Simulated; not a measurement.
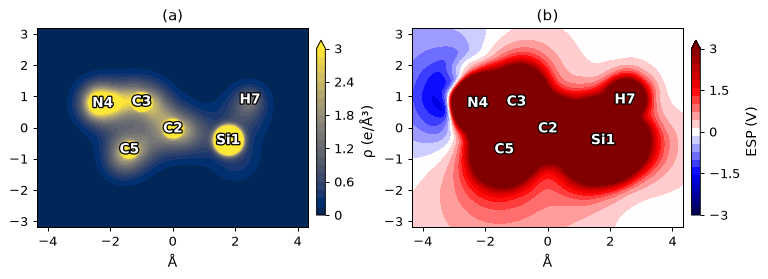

Figure 1: C3H5NSi. (a) total electron density; (b) electrostatic potential on the plane of atoms Si1, C2 and C3.

Geometry: PBE0-D4/def2-TZVP.

These are results of RKS PBE0-D4/def2-TZVPP, not measurements.

The calculation's input:

```
crystal:
  periodic: [false, false, false]
  atoms:
    - {symbol: Si, position_ang: [-0.758319, -1.481813, -0.439154]}
    - {symbol: C, position_ang: [0.307524, -0.068903, -0.049011]}
    - {symbol: C, position_ang: [1.475034, 0.550754, -0.099657]}
    - {symbol: N, position_ang: [1.933128, 1.652676, 0.222973]}
    - {symbol: C, position_ang: [0.275919, 1.377657, 0.520970]}
    - {symbol: H, position_ang: [-1.422873, -2.009953, 0.781707]}
    - {symbol: H, position_ang: [0.114010, -2.526020, -1.029890]}
    - {symbol: H, position_ang: [-1.829534, -1.117048, -1.405203]}
    - {symbol: H, position_ang: [0.203861, 1.453402, 1.599965]}
    - {symbol: H, position_ang: [-0.215551, 2.118146, -0.099800]}
basis:
  gaussian: {orbitals: def2-TZVPP}
hamiltonian: {xc: pbe0, dispersion: d4}
output: {orbitals: {seedname: orbitals}}
```

Launched as:

```sh
dft run in.yaml --threads 2 --pin off --events-out ev --progress --plain --max-ram 4352MiB
```

Describe what can be read from this map.

Answer.
- The plane passes through Si, C, N and H nuclei.
- C–N (1.24 Å): ρ at the midpoint is about 3 e/Å³.
- C–C (1.32 Å): ρ at the midpoint is about 2.2 e/Å³.
- C–Si (1.81 Å): the density is about 0.98 e/Å³ at the midpoint.
- Si–H (1.48 Å): ρ is about 0.81 e/Å³ halfway.
- Outside the dense part of the molecule the potential is most negative (−1.7 V) near N4.

Time and hardware: a run of the PBE0-D4/def2-TZVPP single point behind this (10 atoms in its input) took 3.4 s (wall time) on 2 threads of AMD EPYC 7B13. The host was shared, so the time is rough. The program was a development build.
